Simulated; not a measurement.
Geometry relaxation, with input and output: MnMoN3 (part 1 of 2)

System: MnMoN3 (10 atoms in the cell).
Method: DFT PBE, scalar-relativistic, plane waves, PAW.

The structure was made by a generator, so it may or may not be a known phase. The run did not end well.

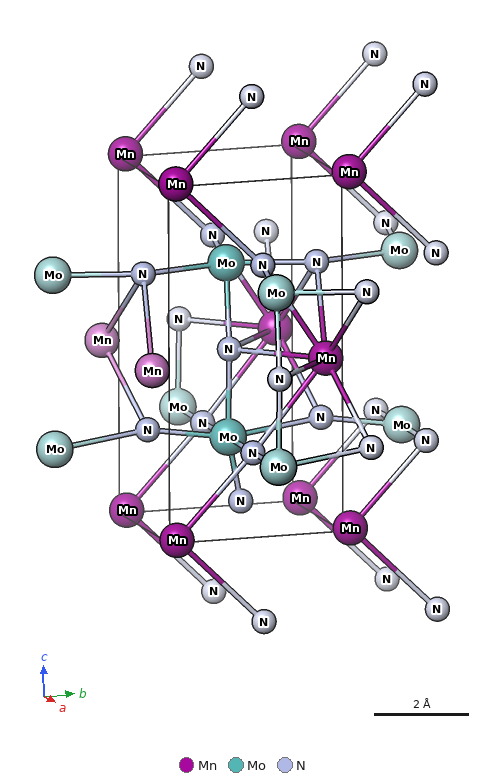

Figure 1. The structure as given in the input (ball-and-stick view of the cell of the calculation, seen slightly off an axis; neighbours outside the cell are drawn fainter).

**The input**
```yaml
crystal:
  lattice:
    - [-0.0249018754, 3.984005667, 0.016014513]
    - [0.0475946458, 0.016014513, 3.8650907276]
    - [7.758939428, -0.0498037507, 0.0951892916]
  atoms:
    - { symbol: Mn, position: [0.0221785448, 0.897345479, 0.4910508084], spin: 4.9 }
    - { symbol: Mn, position: [-0.0022810938, 1.0433327566, 0.0072767769], spin: 4.9 }
    - { symbol: Mo, position: [0.5448963762, 0.4716881073, 0.2442706633] }
    - { symbol: Mo, position: [0.4211233094, 0.4990461821, 0.7214227136] }
    - { symbol: "N", position: [0.494838356, 0.5570371316, 0.0574031622] }
    - { symbol: "N", position: [0.5296941963, 0.4849498521, 0.4891375109] }
    - { symbol: "N", position: [-0.0022558831, 0.4829560581, 0.2374745428] }
    - { symbol: "N", position: [-0.01718615, 0.5480564619, 0.760547] }
    - { symbol: "N", position: [0.4834967221, 0.0248341425, 0.2748530105] }
    - { symbol: "N", position: [0.525495622, -0.0092461711, 0.7165638114] }
basis:
  ecutwfc: 420
kpoints:
  mp_grid: { grid: [6, 6, 4] }
hamiltonian:
  xc: pbe
scf:
  occupations: { method: gaussian, width: 0.2 }
  lower_state_search: "off"
output:
  forces: true
  stress: true
  eigenvalues: true
  populations: true
magnetization:
  spin_polarized: true
relax:
  adjacent_minimum: "off"
  f_tol: 0.025
  max_steps: 60
  cell: { stress_tol: 0.25 }
```

Command:
```bash
dft run input.yaml --threads 1 --pin off --max-ram 2560MiB --backend cpu --events-out ev --progress --plain --runs-dir out
```

**Log**
```
Engine: dft, aarch64-unknown-linux-gnu
Pseudopotentials: kind: paw
Pseudopotential: Mn, paw, valence charge 15, recommended cutoff 420 eV (normal), Mn.paw
Pseudopotential: Mo, paw, valence charge 14, recommended cutoff 420 eV (normal), Mo.paw
Pseudopotential: N, paw, valence charge 5, recommended cutoff 420 eV (normal), N.paw
Functional definition: PBE
  parameter kappa = 0.804
  parameter beta = 0.06672455060314922
  exchange = pbe_x(kappa = kappa, mu = beta*pi^2/3)
  correlation = pbe_c(beta = beta)
Crystal: 10 atoms, lattice volume = 119.451 Å³
Basis set: ecut = 420 eV, 2363 PW (Γ), exchange–correlation on 54×54×108 points (8 copies of the dense FFT grid, shifted against one another)
Bands: 59, of which v1, the nominal top of the filled ones, is band 44 counted from 1 (43 counted from 0)
Symmetry: 1 space group operations
Space group: P1 (ITA 1), of the structure as read, at distance tolerance 4.9e-5 Å
Magnetic group: BNS 1.1 (UNI 1), of the structure as read, at distance tolerance 4.9e-5 Å
k-points: 76 of 144 (time reversal used)
Non-local potential: Mn, projectors of the file, l = 0: 3, l = 1: 2, l = 2: 3, l = 3: 1
Non-local potential: Mo, projectors of the file, l = 0: 3, l = 1: 2, l = 2: 2, l = 3: 1
Non-local potential: N, projectors of the file, l = 0: 2, l = 1: 2, l = 2: 1
PAW form: soft (Blöchl's): semilocal exchange-correlation on the pseudo side does not see the compensation charge
PAW one-centre angular grid: Mn, 590 points (default); XC on 64 Gauss nodes
PAW one-centre angular grid: Mo, 590 points (default); XC on 64 Gauss nodes
PAW one-centre angular grid: N, 110 points (default); XC on 64 Gauss nodes
Initial density: superposition of atomic densities (chi_scale 0.1, normalization cell, long waves kept (reshape's long-wave potential 0.09 eV rms))
Starting moments: Σ|m| = 9.8 μB on 2 of 10 sites
Initial wavefunctions: pseudopotential atomic-orbital guess
Functional: x = pbe(κ = 0.804, μ = 0.2195149727645171), c = pbe(β = 0.06672455060314922)
SCF iter   1: F=—  HF=-20017.304273 eV  |F-HF|=—  |Δ(HF+E_count)|=         —  Δρ=3.13e-1 (↑8.74e-2 ↓3.13e-1)  dr2=2.21e2  dr2_m=1.74e1  M=3.652 μB ∫|m|=3.949 μB  β_m=0.30  ethr=3.10e-3  ⟨swp⟩=5.6  Hψ=31740  notcnv=0
preconditioner: auto → Kerker (q_TF=auto, 2.593 Å⁻¹)  [metal: Δε(μ)=0.007 eV  Ē_g=8.797 eV  σ=0.200 eV  W_gap=0.02  n_scr=38 (ndim 8)  ℏωp=25.4 eV  f_vac=0.000  D(μ)=11.60/eV (n_scr^D=150)]
spin=Collinear: Kerker preconditioning applied to the charge; magnetization (m = ρ↑ − ρ↓) channel mixes plain (no charge-response kernel on spin).
SCF iter   2: F=—  HF=-20012.004870 eV  |F-HF|=—  |Δ(HF+E_count)|=    5.30e0  Δρ=1.70e-1 (↑1.70e-1 ↓8.64e-2)  dr2=8.20e1  dr2_m=3.58e0  M=8.000 μB ∫|m|=8.089 μB  β_m=0.30  ethr=3.10e-3  ⟨swp⟩=4.3  Hψ=22872  notcnv=0  defer=475
SCF iter   3: F=—  HF=-20003.832515 eV  |F-HF|=—  |Δ(HF+E_count)|=    8.17e0  Δρ=5.02e-2 (↑5.02e-2 ↓4.16e-2)  dr2=7.28e0  dr2_m=5.34e-1  M=8.890 μB ∫|m|=9.575 μB  β_m=0.30  ethr=3.10e-3  ⟨swp⟩=3.6  Hψ=20779  notcnv=0  defer=647
SCF iter   4: F=—  HF=-20002.821160 eV  |F-HF|=—  |Δ(HF+E_count)|=    1.01e0  Δρ=2.16e-2 (↑1.98e-2 ↓2.16e-2)  dr2=8.48e-1  dr2_m=1.44e-1  M=9.059 μB ∫|m|=9.586 μB  β_m=0.30  ethr=3.10e-3  ⟨swp⟩=2.1  Hψ=17953  notcnv=0  defer=658
SCF iter   5: F=—  HF=-20002.808394 eV  |F-HF|=—  |Δ(HF+E_count)|=   1.28e-2  Δρ=1.52e-2 (↑1.52e-2 ↓1.42e-2)  dr2=4.33e-1  dr2_m=8.14e-2  M=9.018 μB ∫|m|=9.608 μB  β_m=0.30  ethr=9.64e-4  ⟨swp⟩=2.0  Hψ=11421  notcnv=0  defer=658
Mixer restart at iter 5: flushing history
spin-set hold released at iteration 5 (the charge has settled, or the pull on large starting moments outlasts its swing): the magnetisation degrees of freedom join the quasi-Newton model from the next iteration; the mixer history was flushed
SCF iter   6: F=—  HF=-20002.805541 eV  |F-HF|=—  |Δ(HF+E_count)|=   2.85e-3  Δρ=1.09e-2 (↑1.09e-2 ↓1.04e-2)  dr2=2.11e-1  dr2_m=4.98e-2  M=8.976 μB ∫|m|=9.694 μB  β_m=0.60  ethr=4.92e-4  ⟨swp⟩=1.5  Hψ=9261  notcnv=0  defer=658
SCF iter   7: F=—  HF=-20002.841924 eV  |F-HF|=—  |Δ(HF+E_count)|=   3.64e-2  Δρ=5.47e-3 (↑5.47e-3 ↓4.34e-3)  dr2=1.00e-1  dr2_m=5.33e-3  M=8.868 μB ∫|m|=9.809 μB  β_m=0.57  ethr=2.40e-4  ⟨swp⟩=2.1  Hψ=13207  notcnv=0  defer=658
SCF iter   8: F=—  HF=-20002.836167 eV  |F-HF|=—  |Δ(HF+E_count)|=   5.76e-3  Δρ=2.01e-3 (↑1.74e-3 ↓2.01e-3)  dr2=1.16e-2  dr2_m=2.44e-3  M=8.785 μB ∫|m|=9.929 μB  β_m=0.78  ethr=1.14e-4  ⟨swp⟩=2.1  Hψ=12901  notcnv=0  defer=658
SCF iter   9: F=—  HF=-20002.839344 eV  |F-HF|=—  |Δ(HF+E_count)|=   3.18e-3  Δρ=1.51e-3 (↑1.51e-3 ↓1.27e-3)  dr2=9.29e-3  dr2_m=4.67e-4  M=8.726 μB ∫|m|=9.999 μB  β_m=0.69  ethr=1.32e-5  ⟨swp⟩=2.0  Hψ=12540  notcnv=0  defer=657
SCF iter  10: F=—  HF=-20002.838624 eV  |F-HF|=—  |Δ(HF+E_count)|=   7.20e-4  Δρ=5.80e-4 (↑5.80e-4 ↓5.23e-4)  dr2=1.08e-3  dr2_m=1.83e-4  M=8.713 μB ∫|m|=10.019 μB  β_m=0.84  ethr=1.06e-5  ⟨swp⟩=1.9  Hψ=11582  notcnv=0  defer=658
SCF iter  11: F=—  HF=-20002.838884 eV  |F-HF|=—  |Δ(HF+E_count)|=   2.60e-4  Δρ=5.83e-4 (↑5.83e-4 ↓3.48e-4)  dr2=1.11e-3  dr2_m=7.72e-5  M=8.695 μB ∫|m|=10.050 μB  β_m=0.72  ethr=1.22e-6  ⟨swp⟩=2.0  Hψ=12572  notcnv=0  defer=658
SCF iter  12: F=—  HF=-20002.838801 eV  |F-HF|=—  |Δ(HF+E_count)|=   8.35e-5  Δρ=1.60e-4 (↑1.50e-4 ↓1.60e-4)  dr2=3.49e-5  dr2_m=1.88e-5  M=8.688 μB ∫|m|=10.062 μB  β_m=0.85  ethr=1.22e-6  ⟨swp⟩=2.0  Hψ=11597  notcnv=0  defer=658
SCF iter  13: F=—  HF=-20002.838932 eV  |F-HF|=—  |Δ(HF+E_count)|=   1.31e-4  Δρ=1.22e-4 (↑1.22e-4 ↓1.08e-4)  dr2=4.91e-5  dr2_m=7.34e-6  M=8.682 μB ∫|m|=10.071 μB  β_m=0.89  ethr=3.96e-8  ⟨swp⟩=2.0  Hψ=14004  notcnv=0  defer=658
SCF iter  14: F=—  HF=-20002.838938 eV  |F-HF|=—  |Δ(HF+E_count)|=   6.14e-6  Δρ=8.84e-5 (↑8.84e-5 ↓6.56e-5)  dr2=2.20e-5  dr2_m=1.62e-6  M=8.680 μB ∫|m|=10.075 μB  β_m=0.80  ethr=3.96e-8  ⟨swp⟩=2.0  Hψ=14036  notcnv=0  defer=658
SCF iter  15: F=—  HF=-20002.838937 eV  |F-HF|=—  |Δ(HF+E_count)|=   1.19e-6  Δρ=3.00e-5 (↑3.00e-5 ↓2.63e-5)  dr2=2.56e-6  dr2_m=3.87e-7  M=8.678 μB ∫|m|=10.077 μB  β_m=0.81  ethr=2.50e-8  ⟨swp⟩=2.0  Hψ=14439  notcnv=0  defer=658
SCF iter  16: F=—  HF=-20002.838937 eV  |F-HF|=—  |Δ(HF+E_count)|=   2.40e-7  Δρ=1.39e-5 (↑1.39e-5 ↓1.03e-5)  dr2=6.53e-7  dr2_m=8.17e-8  M=8.678 μB ∫|m|=10.078 μB  β_m=0.90  ethr=2.91e-9  ⟨swp⟩=2.0  Hψ=12484  notcnv=0  defer=658
SCF iter  17: F=—  HF=-20002.838937 eV  |F-HF|=—  |Δ(HF+E_count)|=   1.12e-7  Δρ=9.36e-6 (↑9.36e-6 ↓7.34e-6)  dr2=3.76e-7  dr2_m=2.11e-8  M=8.677 μB ∫|m|=10.079 μB  β_m=0.84  ethr=7.42e-10  ⟨swp⟩=2.0  Hψ=12469  notcnv=0  defer=658
SCF iter  18: F=-20002.838937 eV  HF=-20002.838937 eV  |F-HF|=4.50e-8  |Δ(HF+E_count)|=   1.17e-8  Δρ=3.45e-6 (↑3.30e-6 ↓3.45e-6)  dr2=6.05e-8  dr2_m=1.42e-9  M=8.677 μB ∫|m|=10.079 μB  ethr=1.14e-10  ⟨swp⟩=8.9  Hψ=37194  notcnv=0
SCF 1 converged in 18 iterations: F = -20002.838937 eV  dr2 = 6.05e-8
  greatest PAW one-centre occupation: 1.004 electrons in one spin orbital (limit 2), on the Mn atom at site 1 (counted from 0), in its partial waves of l = 1
relax step   1: F+E_penalty+E_count = -20002.83893693 eV  Δ(F+E_penalty+E_count) = +0.000e0 eV  max|allowed force component| = 2.350e1 eV/Å  Δτ_max = 0.0000 Å  P = +26.669 GPa  Ω = 119.451 Å³  (18 SCF iters, dr2 threshold 1.00e-7 eV, accepted)
Crystal: 10 atoms, lattice volume = 122.212 Å³
Basis set: ecut = 420 eV, 2397 PW (Γ), exchange–correlation on 54×54×108 points (8 copies of the dense FFT grid, shifted against one another)
Initial density: handed on by an earlier stage of this run
Starting moments: Σ|m| = 9.8 μB on 2 of 10 sites; this step starts from the density that it was given
Initial wavefunctions: those handed on with the density
iter 1 solved again at ethr=9.51e-4 eV; its pass at ethr=3.10e-3 eV (dr2=8.37e-1 eV) is discarded
SCF iter   1: F=—  HF=-20006.946420 eV  |F-HF|=—  |Δ(HF+E_count)|=         —  Δρ=1.36e-2 (↑1.36e-2 ↓1.33e-2)  dr2=8.36e-1  dr2_m=1.49e-2  M=8.713 μB ∫|m|=10.109 μB  β_m=0.30  ethr=9.51e-4  ⟨swp⟩=1.0  Hψ=48324  notcnv=0
preconditioner: auto → Kerker (q_TF=auto, 2.583 Å⁻¹)  [metal: Δε(μ)=0.003 eV  Ē_g=8.134 eV  σ=0.200 eV  W_gap=0.01  n_scr=38 (ndim 8)  ℏωp=25.1 eV  f_vac=0.000  D(μ)=3.88/eV (n_scr^D=34)]
spin=Collinear: Kerker preconditioning applied to the charge; magnetization (m = ρ↑ − ρ↓) channel mixes plain (no charge-response kernel on spin).
SCF iter   2: F=—  HF=-20006.864931 eV  |F-HF|=—  |Δ(HF+E_count)|=   8.15e-2  Δρ=9.19e-3 (↑9.00e-3 ↓9.19e-3)  dr2=3.16e-1  dr2_m=7.68e-3  M=8.713 μB ∫|m|=10.123 μB  β_m=0.52  ethr=9.49e-4  ⟨swp⟩=1.0  Hψ=8974  notcnv=0
SCF iter   3: F=—  HF=-20006.817819 eV  |F-HF|=—  |Δ(HF+E_count)|=   4.71e-2  Δρ=4.96e-3 (↑4.96e-3 ↓3.51e-3)  dr2=1.25e-1  dr2_m=2.46e-3  M=8.705 μB ∫|m|=10.166 μB  β_m=0.49  ethr=3.59e-4  ⟨swp⟩=2.5  Hψ=13731  notcnv=0
SCF iter   4: F=—  HF=-20006.805527 eV  |F-HF|=—  |Δ(HF+E_count)|=   1.23e-2  Δρ=1.46e-3 (↑1.37e-3 ↓1.46e-3)  dr2=1.16e-2  dr2_m=5.49e-4  M=8.702 μB ∫|m|=10.177 μB  β_m=0.65  ethr=1.42e-4  ⟨swp⟩=1.2  Hψ=9038  notcnv=0
SCF iter   5: F=—  HF=-20006.804783 eV  |F-HF|=—  |Δ(HF+E_count)|=   7.45e-4  Δρ=1.01e-3 (↑1.01e-3 ↓6.21e-4)  dr2=6.76e-3  dr2_m=1.84e-4  M=8.692 μB ∫|m|=10.197 μB  β_m=0.63  ethr=1.32e-5  ⟨swp⟩=2.2  Hψ=12844  notcnv=0
SCF iter   6: F=—  HF=-20006.804392 eV  |F-HF|=—  |Δ(HF+E_count)|=   3.91e-4  Δρ=3.68e-4 (↑3.68e-4 ↓3.35e-4)  dr2=1.47e-3  dr2_m=5.58e-5  M=8.686 μB ∫|m|=10.207 μB  β_m=0.72  ethr=7.68e-6  ⟨swp⟩=1.6  Hψ=9403  notcnv=0  defer=1
SCF iter   7: F=—  HF=-20006.804349 eV  |F-HF|=—  |Δ(HF+E_count)|=   4.26e-5  Δρ=2.23e-4 (↑2.23e-4 ↓1.96e-4)  dr2=3.66e-4  dr2_m=1.18e-5  M=8.679 μB ∫|m|=10.217 μB  β_m=0.70  ethr=1.67e-6  ⟨swp⟩=2.0  Hψ=11424  notcnv=0  defer=1
SCF iter   8: F=—  HF=-20006.804290 eV  |F-HF|=—  |Δ(HF+E_count)|=   5.96e-5  Δρ=1.59e-4 (↑1.59e-4 ↓1.07e-4)  dr2=1.08e-4  dr2_m=5.78e-6  M=8.676 μB ∫|m|=10.225 μB  β_m=0.69  ethr=4.16e-7  ⟨swp⟩=2.2  Hψ=12644  notcnv=0  defer=1
SCF iter   9: F=—  HF=-20006.804288 eV  |F-HF|=—  |Δ(HF+E_count)|=   1.55e-6  Δρ=5.16e-5 (↑5.16e-5 ↓4.15e-5)  dr2=8.92e-6  dr2_m=8.18e-7  M=8.674 μB ∫|m|=10.228 μB  β_m=0.74  ethr=1.22e-7  ⟨swp⟩=2.3  Hψ=12631  notcnv=0  defer=1
SCF iter  10: F=—  HF=-20006.804290 eV  |F-HF|=—  |Δ(HF+E_count)|=   1.72e-6  Δρ=4.31e-5 (↑3.05e-5 ↓4.31e-5)  dr2=5.56e-6  dr2_m=4.55e-7  M=8.673 μB ∫|m|=10.230 μB  β_m=0.68  ethr=1.01e-8  ⟨swp⟩=2.0  Hψ=12893  notcnv=0  defer=1
iter 11 did not close the SCF: its close was put off until two iterations running show no level that it waits for move by more than its bar (scf_convergence_deferred on its scf_iter line)
SCF iter  11: F=-20006.804289 eV  HF=-20006.804290 eV  |F-HF|=3.78e-7  |Δ(HF+E_count)|=   2.54e-8  Δρ=1.79e-5 (↑1.79e-5 ↓9.54e-6)  dr2=7.42e-7  dr2_m=8.88e-8  M=8.672 μB ∫|m|=10.231 μB  β_m=0.73  ethr=1.14e-9  ⟨swp⟩=4.3  Hψ=32048  notcnv=0
iter 12 did not close the SCF: its close was put off until two iterations running show no level that it waits for move by more than its bar (scf_convergence_deferred on its scf_iter line)
SCF iter  12: F=-20006.804289 eV  HF=-20006.804290 eV  |F-HF|=4.61e-7  |Δ(HF+E_count)|=   1.57e-7  Δρ=1.18e-5 (↑1.06e-5 ↓1.18e-5)  dr2=5.76e-7  dr2_m=5.19e-8  M=8.672 μB ∫|m|=10.231 μB  β_m=0.66  ethr=8.44e-10  ⟨swp⟩=2.1  Hψ=26786  notcnv=0
SCF iter  13: F=-20006.804290 eV  HF=-20006.804290 eV  |F-HF|=7.90e-8  |Δ(HF+E_count)|=   8.88e-9  Δρ=4.79e-6 (↑4.79e-6 ↓4.23e-6)  dr2=1.13e-7  dr2_m=1.05e-8  M=8.672 μB ∫|m|=10.232 μB  ethr=6.54e-10  ⟨swp⟩=2.0  Hψ=24859  notcnv=0
SCF 2 converged in 13 iterations: F = -20006.804290 eV  dr2 = 1.13e-7
relax step   2: F+E_penalty+E_count = -20006.80428988 eV  Δ(F+E_penalty+E_count) = -3.965e0 eV  max|allowed force component| = 8.738e0 eV/Å  Δτ_max = 0.1943 Å  P = +6.637 GPa  Ω = 122.212 Å³  energy of the carried Pulay correction = -8.099e-3 eV  (13 SCF iters, dr2 threshold 1.00e-6 eV, accepted)
Crystal: 10 atoms, lattice volume = 121.071 Å³
Basis set: ecut = 420 eV, 2377 PW (Γ), exchange–correlation on 54×54×108 points (8 copies of the dense FFT grid, shifted against one another)
iter 1 solved again at ethr=7.47e-4 eV; its pass at ethr=3.10e-3 eV (dr2=6.57e-1 eV) is discarded
```

The PBE cell relaxation behind this (10 atoms in its input) was stopped at its time limit after 9.1 min of wall time on one thread of Arm Neoverse V1, with a peak memory of 0.94 GiB. The host was shared, and the program was a development build.
